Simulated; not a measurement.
# HfS2 monolayer (1T): optical mode 6 A1g to Ag against strain, fitted and tested on a withheld row

System: HfS2 monolayer (1T), 1 Hf and 2 S in the cell. From the study “HfS2 monolayer (1T) under uniaxial strain along the armchair direction, normal to a, with the width clamped”.

Method: DFT PBE, scalar-relativistic, plane waves, PAW; PAW set soft_1. Settings shared by all rows: cutoff 420 eV, 9×9×1 k-mesh. The width is clamped, so the contraction across the strain that a free sheet shows is left out. These are harmonic frequencies at zero temperature: anharmonic shifts, linewidths and thermal expansion are left out. Spin-orbit coupling is left out, which can matter for the heavy elements here. The starting cell was built on a prototype and not taken from a measurement. Only the zone centre was solved, so an instability at another wavevector cannot show here. In a sheet the LO-TO splitting vanishes at the zone centre, so no such term is missing here.

Optical modes are counted from below at rest and tracked from member to member by their patterns, and modes that stay within 0.3 cm⁻¹ of each other stand once; the cell is clamped and the atoms are relaxed.

Results; the value marked ? is withheld:

```tsv
strain (%)	optical mode 6 A1g to Ag (cm⁻¹)
-3	322.63
-2	319.78
-1	316.95
0	314.17
1	?
2	308.73
3	306.11
4	303.55
5	301.07
```

**Question.** Fit the rows given and predict the optical mode 6 A1g to Ag at strain = 1 %.

**Law.** A mode that keeps its pattern shifts smoothly with strain, linearly at first; a cubic holds the slope and its change. In symbols, ω = c0 + c1 x + c2 x² + c3 x³, x in %, with optical mode 6 A1g to Ag in cm⁻¹.

**Fit.** Least squares on 8 rows gives c0 = 314.166, c1 = -2.7664, c2 = 0.022519 and c3 = 0.0013889.

```tsv
strain (%)	computed	fit	computed − fit
-3	322.63	322.630	0.000
-2	319.78	319.778	0.002
-1	316.95	316.954	-0.004
0	314.17	314.166	0.004
2	308.73	308.734	-0.004
3	306.11	306.107	0.003
4	303.55	303.550	0.000
5	301.07	301.071	-0.001
```

At zero strain the mode shifts by -2.77 cm⁻¹, or -0.881 %, for each percent of strain.

**Prediction.** At strain = 1 % the law predicts 311.424 cm⁻¹. The computed value is 311.42 cm⁻¹, within one unit of its last digit of the prediction. The row lies between fitted rows, so this is an interpolation. The miss is of the size of the rounding of the printed values.

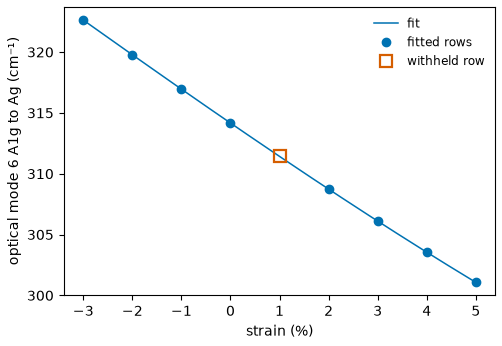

The rows, the fitted law and the withheld row.

Measured cost of this study's runs, whether or not they are used above (PBE, HfS2, 3 atoms, k-mesh 9×9×1, cutoff 420 eV), all on 4 threads of Arm Neoverse V2, shared host:

| run | runs | wall time |
| --- | --- | --- |
| cell relaxation | 2 | 6 to 7.9 s each |
| DFPT phonons | 9 | 35 to 65 s each |
| relaxation of atoms | 8 | 12 to 15 s each |

[Logs are printed without paths, hosts, clocks, repeated set-up lines and the standing remarks that a program may print on its own settings, such as how far it seeks lower states.]

[Hosts, paths, dates, database ids (printed as entryN), source tags and the programs' standing remarks are cut or masked in the printed files.]
